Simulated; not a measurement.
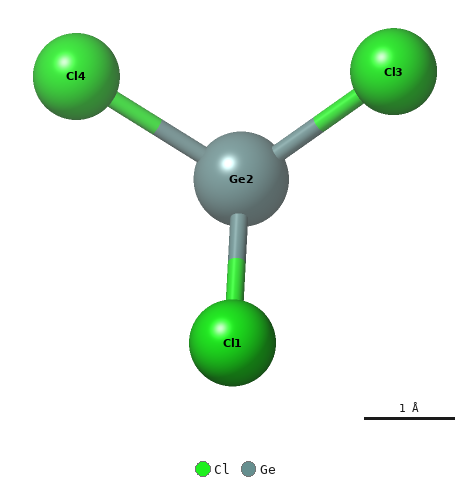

Fig. 1: The structure (ball-and-stick view, seen at a tilt; atoms are numbered from 1 in the order of the input). Sticks mark near contacts. Bond lengths as drawn: Cl–Ge 2.19 Å.

# Single-point calculation of GeCl3

System: GeCl3, multiplicity 2.
Method: PBE/def2-SVP, UKS.

The geometry was optimised with B3LYP/def2-SVP.

**Input**
```yaml
crystal:
  periodic: [false, false, false]
  atoms:
    - {symbol: Cl, position_ang: [-1.023901, -0.086183, 1.918430]}
    - {symbol: Ge, position_ang: [-0.024489, -0.009746, -0.027893]}
    - {symbol: Cl, position_ang: [1.674849, -1.389670, 0.000246]}
    - {symbol: Cl, position_ang: [0.724941, 2.021269, -0.353563]}
basis:
  gaussian: {orbitals: def2-SVP}
total_charge: 0
magnetization: {spin_polarized: true, initial_magnetization: 1}
hamiltonian: {xc: {name: PBE}}
```

Run as:
```bash
dft run molecule.yaml --threads 1 --pin off --max-ram 3480MiB --events-out events.jsonl --progress --plain --runs-dir runs
```

**What the program printed**
```
Functional definition: PBE
  name "PBE"
  parameter kappa = 0.804
  parameter beta = 0.06672455060314922
  exchange = pbe_x(kappa = kappa, mu = beta*pi^2/3)
  correlation = pbe_c(beta = beta)
936 factors; their error is unknown
mean field evaluation 1: about -94045.1067 eV, gradient 1.7e1 eV
mean field evaluation 2: about -94042.1227 eV, gradient 3.1e1 eV
mean field evaluation 4: about -94046.1602 eV, gradient 5.8e-1 eV
mean field evaluation 8: about -94046.0973 eV, gradient 3.1e-2 eV
mean field evaluation 16: about -94046.0973 eV, gradient 1.3e-5 eV
mean field -94046.09730302 eV, -3456.1303291515 hartree, gradient 1.3e-5 eV, S^2 0.751754; 0 other end points of the search recorded, 0 dependent functions left out
reference -94046.09732993 eV, -3456.1303301405 hartree; 42, 41 occupied and 44, 45 virtual orbitals, 936 factors
Total energy: -94046.09732993 eV, -3456.1303301405 hartree
```

**Key numbers**

```csv
quantity,value
outcome,converged
total energy,−3456.130330 hartree
basis functions,86
⟨S²⟩,0.752
SCF solution under orbital rotations,stable
hardware,"1 thread of Intel Xeon @ 2.50GHz (Skylake/Cascade Lake), 32 GiB of memory available, shared host"
wall time,3.3 s
peak memory,0.16 GiB
```
